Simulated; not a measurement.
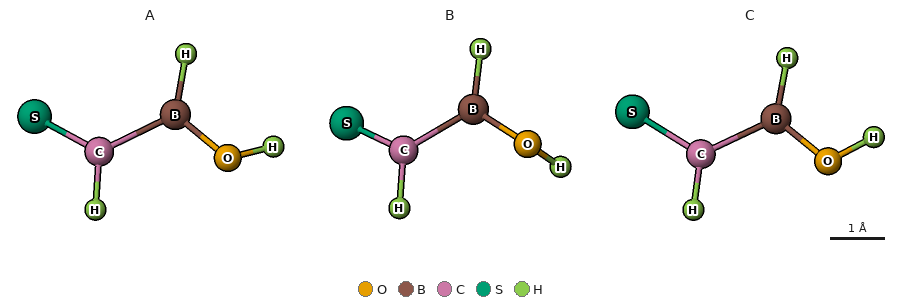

3 geometries from one relaxation of CH$_{3}$BOS, in shuffled order. Style: ball-and-stick. Shown at a tilt.

The run was meant to prepare an end point of a later path (torsion) calculation, from a guessed geometry; whether the relaxed structure still is that end point isn't judged here.

Computed with RKS BLYP-D4/def2-mTZVP. (no spin polarisation; force threshold 0.015 eV/Å; at most 40 steps)

### Put them in the order of the run, from the start to the converged end.

B, A, C. They are steps 0, 3, 9, at +234.8 kJ/mol, +26.3 kJ/mol relative to the last. The largest move after the best rigid fit is that of an H atom, 0.77 Å. By element the largest moves are H 0.77 Å, O 0.45 Å, S 0.35 Å, B 0.22 Å, C 0.09 Å. Near-neighbour distances that change, for instance: C–S 1.408 → 1.651 Å, C–H 1.137 → 1.100 Å, B–O 1.404 → 1.369 Å, H–O 1.008 → 0.977 Å. Bond angles that change, for instance: B–O–H 107.8° → 113.4°, O–B–C 118.9° → 116.3°. Among other motions, groups turn about B–O by about 90°. The energy falls by 234.8 kJ/mol in 9 geometry steps. The largest force component goes from 11 to 0.0053 eV/Å.

Timing: the BLYP-D4/def2-mTZVP relaxation behind this (7 atoms in its input) took 18 s of wall time on 2 threads of Arm Neoverse V1, with a peak memory of 0.16 GiB. The command was `dft run input.yaml --threads 2 --pin off --max-ram 3072MiB --backend cpu --events-out ev --progress --plain --runs-dir out`. The host was shared, and the program was a development build.
